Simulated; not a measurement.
**CH$_{4}$AlGaGe: density, localisation and related maps**

The calculation's input:

```
crystal:
  periodic: [false, false, false]
  atoms:
    - symbol: C
      position_ang: [-0.360998, -0.438404, -0.396003]
    - symbol: Al
      position_ang: [0.329548, 0.098205, 1.376517]
    - symbol: Ga
      position_ang: [1.391878, 0.569903, -1.194670]
    - symbol: Ge
      position_ang: [-1.972880, 0.480572, 0.026297]
    - symbol: H
      position_ang: [0.494219, -0.665841, 2.747586]
    - symbol: H
      position_ang: [1.523485, 1.126810, 0.876210]
    - symbol: H
      position_ang: [-1.079291, 1.187731, 1.418108]
    - symbol: H
      position_ang: [-0.487751, -1.280036, -1.089476]
basis:
  gaussian:
    orbitals: def2-TZVPD
output: {forces: true, orbitals: {seedname: orbitals}}
hamiltonian:
  xc: {name: PBE0}
```

Launched as:

```sh
dft run input.yaml --threads 2 --pin off --max-ram 4350MiB --events-out events.jsonl --progress --plain --runs-dir runs
```

Geometry: B3LYP-D3(BJ)/def2-SVP.

The calculation used an electronic-structure code, isolated molecule in a Gaussian basis; Kohn-Sham density functional theory, functional PBE0.

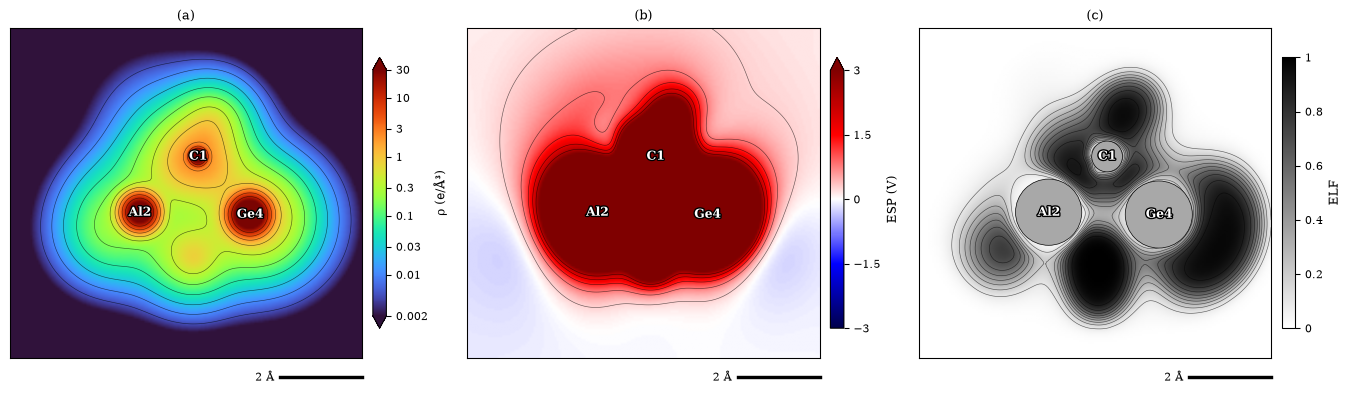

Figure 1. (a) electron density; (b) electrostatic potential; (c) ELF on the plane of atoms Al2, C1 and Ge4. Grey discs cover the atomic cores in the ELF map.

**What do the fields say about this system?**

The plane passes through C, Al and Ge nuclei. C–Ge (1.90 Å): ρ at the midpoint is about 0.89 e/Å³; the ELF peaks at about 0.85 in the valence shell of C, 0.7 Å from its nucleus, and is about 0.55 at the midpoint. C–Al (1.98 Å): ρ at the midpoint is about 0.6 e/Å³; the ELF peaks at about 0.90 between the atoms (a polar covalent bond). The potential has no marked negative region in this plane.

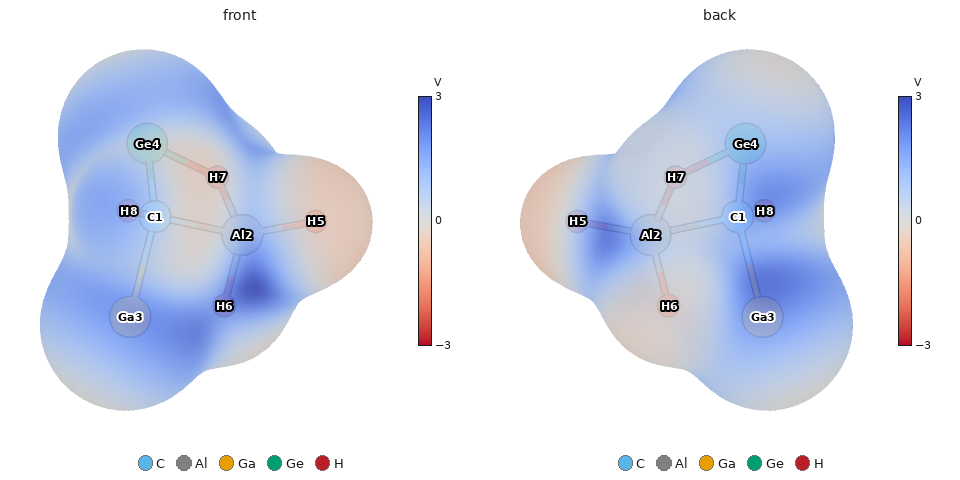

Figure 2. The molecular electrostatic potential painted on the density surface at 0.004 e/bohr³, seen from the front and from behind; the colour scale runs from red (negative) to blue (positive).

**Describe the electrostatic potential map.**

The most negative region (about −0.5 V) lies over H5, the most positive (about +2.6 V) over Al2 and Ga3.

**What dipole moment does the calculation give?**

Its dipole moment is 1.29 D.

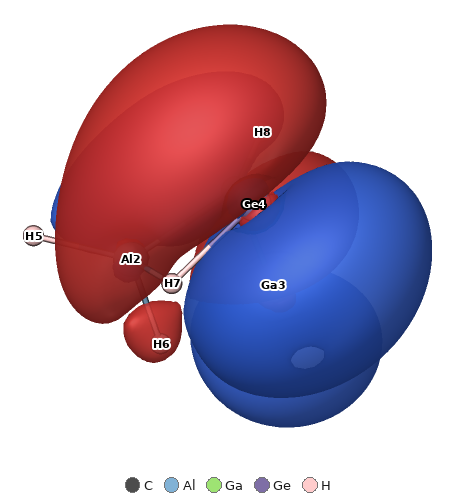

Figure 3. The LUMO at ±0.04 Å⁻³ᐟ² (blue and red are the two phases), seen at an oblique angle.

**Where does this orbital lie, and at what energy?**

It lies mainly on Ge4 (about 60 %), C1 (about 15 %), Ga3 (about 15 %) and Al2 (about 5 %). Its energy is −2.26 eV.

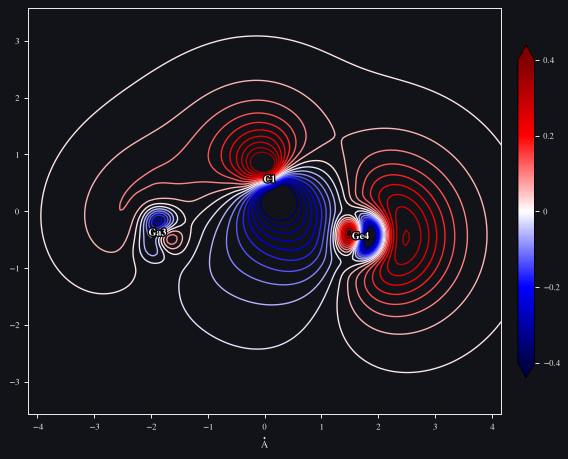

Figure 4. The HOMO−1 on the plane of atoms Ga3, C1 and Ge4 (values in Å⁻³ᐟ²; the overall sign is arbitrary).

**Describe this orbital and give its energy.**

It lies mainly on Ge4 (about 40 %), C1 (about 30 %), Al2 (about 15 %) and Ga3 (about 10 %). Its energy is −6.96 eV.

The run behind this (8 atoms in its input) took 12 s (wall time) on 2 threads of Intel Xeon Platinum 8259CL (Skylake/Cascade Lake). The host was shared, and the program was a development build.
